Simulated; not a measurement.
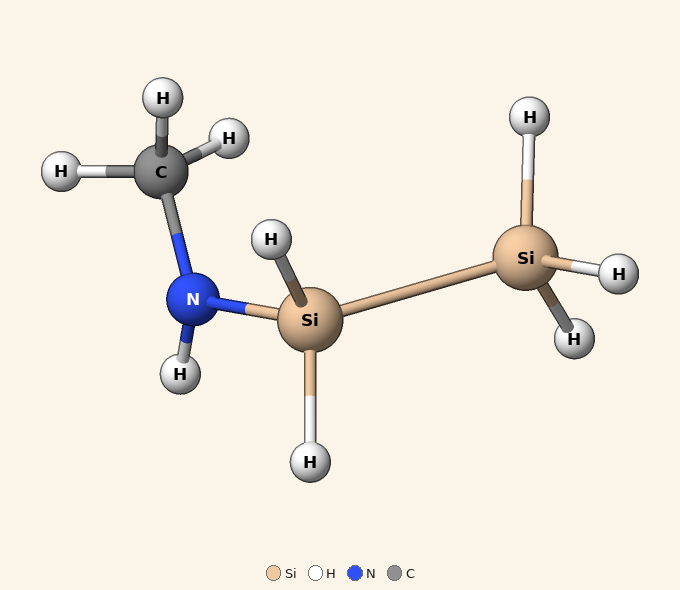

Harmonic vibrations computed with RKS PBE0-D4/def2-TZVP at a stationary point of the same level.

Minimum or transition state?

Answer. A minimum: no imaginary frequency, and the lowest mode lies at 61 cm⁻¹.

List the wavenumbers.

Answer. 33 modes: 61, 93, 108, 170, 237, 342, 396, 435, 504, 591, 733, 807, 824, 886, 915, 935, 943, 1103, 1144, 1153, 1404, 1459, 1486, 1513, 2187, 2200, 2205, 2211, 2215, 3001, 3072, 3109, 3624 cm⁻¹.

The PBE0-D4/def2-TZVP vibrational analysis behind this (13 atoms in its input) took 86 s of wall time on 8 threads of Arm Neoverse V1. The host was shared with other jobs. The program was a development build.
